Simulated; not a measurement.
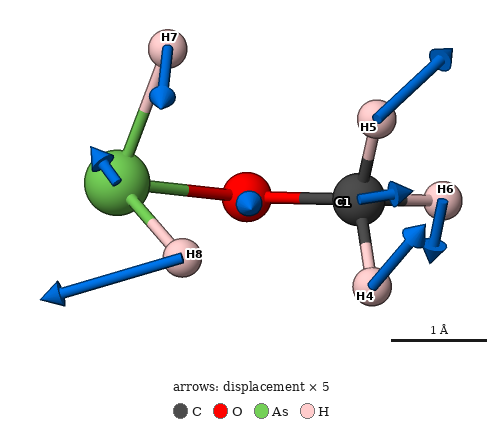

A relaxation of CH5AsO (coarse preliminary run). The starting structure is drawn; blue arrows show the displacements, 5 times their true length. The two geometries are superimposed by the best rigid fit.

The picture is a ball-and-stick view, seen at a tilt.

The start comes from a force field.

The calculation used RKS PBE-D4/def2-SVP.

Input file:
```yaml
crystal:
  periodic: [false, false, false]
  atoms:
    - {symbol: C, position_ang: [-0.397100, 0.760500, -0.203900]}
    - {symbol: O, position_ang: [-0.858700, -0.119200, 0.759700]}
    - {symbol: As, position_ang: [0.220200, -1.604800, 0.679500]}
    - {symbol: H, position_ang: [-0.569800, 0.421300, -1.238300]}
    - {symbol: H, position_ang: [0.628300, 1.066200, -0.115900]}
    - {symbol: H, position_ang: [-1.038800, 1.750800, -0.096400]}
    - {symbol: H, position_ang: [1.572800, -0.783300, 1.019300]}
    - {symbol: H, position_ang: [0.535200, -1.548600, -0.859900]}
basis:
  gaussian: {orbitals: def2-SVP}
hamiltonian: {xc: pbe, dispersion: d4}
relax: {f_tol: 0.03, max_steps: 200}
```

Q: Which element moves most?

A: Hydrogen: up to 0.32 Å, against 0.13 Å for carbon.

Q: Describe the change and its energy.

A: The largest move after the best rigid fit is that of H8, 0.32 Å. Largest moves by element: H 0.32 Å, C 0.13 Å, As 0.10 Å, O 0.10 Å. Some distances before and after: C1–H6 1.185 → 1.112 Å, As3–H7 1.619 → 1.561 Å, C1–H5 1.074 → 1.118 Å, C1–O2 1.384 → 1.412 Å. Among the angles between lasting bonds that change: C1–O2–As3 106.7° → 118.0°, O2–C1–H5 116.3° → 112.4°, O2–As3–H7 94.1° → 97.5°. The energy falls by 7.22 kcal/mol in 6 geometry steps. The largest force component goes from 3 to 0.029 eV/Å.

The run behind this (8 atoms in its input) took 8.5 s of wall time on 2 threads (processor not recorded). The program was a development build.
